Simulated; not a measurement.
# Match the bands to the compounds

GaS and GaSe in single layers of one structure, both from a PBE calculation by the program. They differ in one element alone, S and Se, which stand in one column of the periodic table. Each panel has its zero at its own valence-band top.

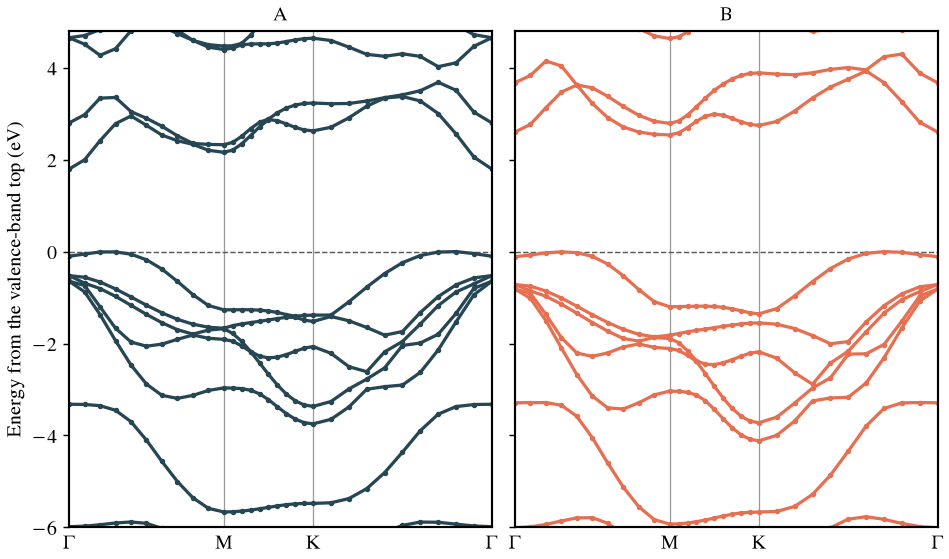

**Which panel shows which compound? The gap falls down the column in these runs.**

A is GaSe and B is GaS.

| compound | a (Å) | gap on the path (eV) | kind | valence top | conduction bottom |
| --- | --- | --- | --- | --- | --- |
| GaS | 3.59 | 2.54 | indirect | between Γ and K (about 30 % of the way from Γ) | M |
| GaSe | 3.82 | 1.80 | indirect | between Γ and K (about 20 % of the way from Γ) | Γ |

Both gaps are indirect on this path. Spin–orbit coupling is left out, which matters most for the heaviest of them.

Wall times of the underlying runs (SCF and bands, PBE, 4 atoms, k-mesh 6×6×1, cutoff 420 eV), on shared hosts:

| formula | hardware | wall time |
| --- | --- | --- |
| GaS | 4 threads of Arm Neoverse V1 | 4.8 s |
| GaSe | 1 × NVIDIA H100 80GB HBM3 (shared by up to 6 runs) with 3 threads of AMD EPYC 7R13 (Zen 3) | 20 s |
